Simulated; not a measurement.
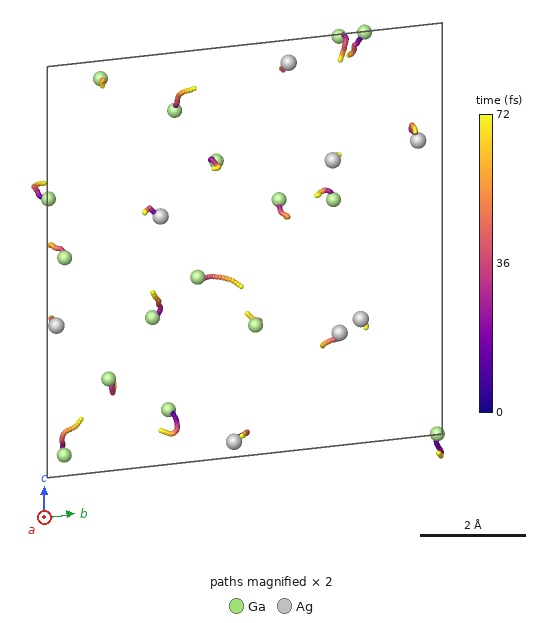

First-principles dynamics of an amorphous cell of composition Ga₂Ag (24 atoms in the cell), 72 fs long. Dots mark each atom's position at evenly spaced times, coloured by time; spheres stand at the starting positions. The excursions are magnified 2 times. Seen along the a axis in the simulation cell.

The calculation used DFT PBE, scalar-relativistic, plane waves, PAW. Run with plane-wave cutoff 320 eV; k-point mesh 1 × 1 × 1; Fermi-Dirac smearing 0.0862 eV; set temperature 1000 K; time step 3 fs.

Input
```yaml
crystal:
  lattice:
    - [7.715006, 0.051753, 0.062926]
    - [0.051753, 7.56481, 0.425621]
    - [0.062926, 0.425621, 7.826486]
  atoms:
    - { symbol: Ga, position: [0.4939907931, 0.2660762204, 0.3616464905] }
    - { symbol: Ga, position: [0.0394363583, 0.4274425825, 0.7252370238] }
    - { symbol: Ga, position: [0.4111290621, 0.7378903726, 0.9953862902] }
    - { symbol: Ga, position: [0.2116546814, 0.3804789054, 0.447435169] }
    - { symbol: Ga, position: [0.0101080228, 0.0024113101, 0.6782928307] }
    - { symbol: Ga, position: [0.0667959789, 0.1341726534, 0.9566809686] }
    - { symbol: Ga, position: [0.0455747272, 0.8027033159, 0.9986201355] }
    - { symbol: Ga, position: [0.8572135629, 0.724134813, 0.5995803158] }
    - { symbol: Ga, position: [0.2950493542, 0.0436217821, 0.5304840016] }
    - { symbol: Ga, position: [0.9410042037, 0.5268254247, 0.3151204453] }
    - { symbol: Ga, position: [0.7839527374, 0.987039606, 0.0020479941] }
    - { symbol: Ga, position: [0.237820224, 0.155104414, 0.2239365511] }
    - { symbol: Ga, position: [0.8424416387, 0.3063966467, 0.1331565286] }
    - { symbol: Ga, position: [0.5663925599, 0.5865340201, 0.6142075784] }
    - { symbol: Ga, position: [0.5048925774, 0.3219874432, 0.8594359481] }
    - { symbol: Ga, position: [0.4740863316, 0.0425496685, 0.0506068488] }
    - { symbol: Ag, position: [0.6451352096, 0.739602443, 0.273922207] }
    - { symbol: Ag, position: [0.2342359058, 0.7223041788, 0.6954571838] }
    - { symbol: Ag, position: [0.7567668455, 0.2862854674, 0.6052205567] }
    - { symbol: Ag, position: [0.7608640746, 0.6106482688, 0.9448179122] }
    - { symbol: Ag, position: [0.1847387761, 0.4723500457, 0.0373491112] }
    - { symbol: Ag, position: [0.2003559863, 0.7933330097, 0.3016969014] }
    - { symbol: Ag, position: [0.5964470762, 0.9383754744, 0.7204969292] }
    - { symbol: Ag, position: [0.8621370106, 0.0226765009, 0.3676765534] }
  symmetry: { detect: false }
basis:
  ecutwfc: 320
  xc_grid: 1
kpoints:
  mp_grid: { grid: [1, 1, 1], shift: [0.25, 0.25, 0.25] }
hamiltonian:
  xc: pbe
scf:
  occupations: { method: fermi_dirac, width: 0.0862 }
  lower_state_search: "off"
  convergence: { dr2_threshold: 1.0e-05 }
output:
  forces: true
  stress: true
md:
  timestep: 3.0
  n_steps: 24
  ensemble: nvt_langevin
  friction: 0.03
  temperature: 1000.0
  initial_velocities: maxwell_boltzmann
  seed: 70169
```

Command:
```bash
dft run input.yaml --threads 2 --pin off --max-ram 5120MiB --backend cpu --events-out ev --progress --plain --runs-dir out
```

> What do the traces tell about the motion?

Root-mean-square distances from the starting positions over the second half, with the common drift of all atoms taken out: Ga 0.22 Å, Ag 0.15 Å. The run lasts only 72 fs, too short to tell vibration from diffusion.

Limits of the set-up: the k-point mesh may be coarse for a cell with partly filled bands; the cutoff lies below the recommended one; the periodic images lie only 7.6 Å apart, so the values are limited by the cell's size.

The PBE dynamics run behind this (24 atoms in its input) needed 50 s of wall time on 2 threads of Intel Xeon Platinum 8488C (Sapphire Rapids), with a peak memory of 0.73 GiB. The host was shared, so the time is rough. The program was a development build.
